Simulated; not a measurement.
# Amorphous Ta₂O₅: distribution of bond angles

Amorphous Ta₂O₅ at 7.70 g/cm³. 77 atoms were held at 3200 K for 0.7 ps with the machine-learned potential MACE-MP-0b2 and cooled to 300 K within 2.7 ps, which gives the atoms little time to settle. After that the atoms were relaxed with PBE in the fixed cell. The density is an input, not a result. At this density PBE finds a pressure of 2.2 GPa: the cell would rather grow.

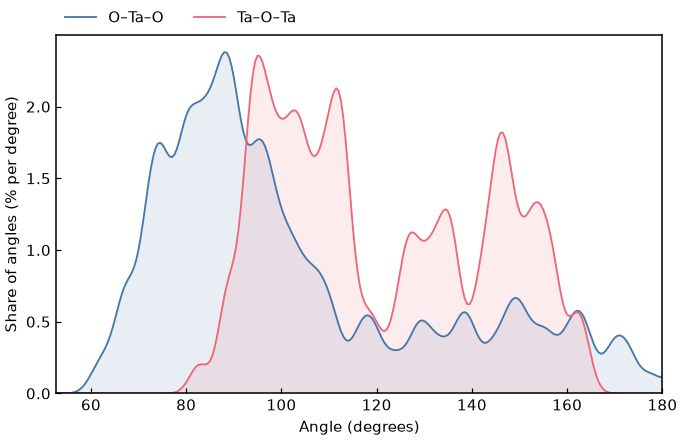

The O–Ta–O angles average 103.2° with a standard deviation of 29.3°; 16 of the 22 Ta atoms have six neighbours, 3 five, 2 seven and 1 eight, counted to 2.8 Å. The Ta–O–Ta angles average 120.9° with a standard deviation of 22.4°. The curves are smoothed by 2°.

Unless a measurement is named, the values are calculated.

Run time: 2.9 min on 4 threads of Arm Neoverse V2, shared host (relaxation of atoms, PBE, Ta2O5, 77 atoms, k-mesh 1×1×1, cutoff 420 eV).
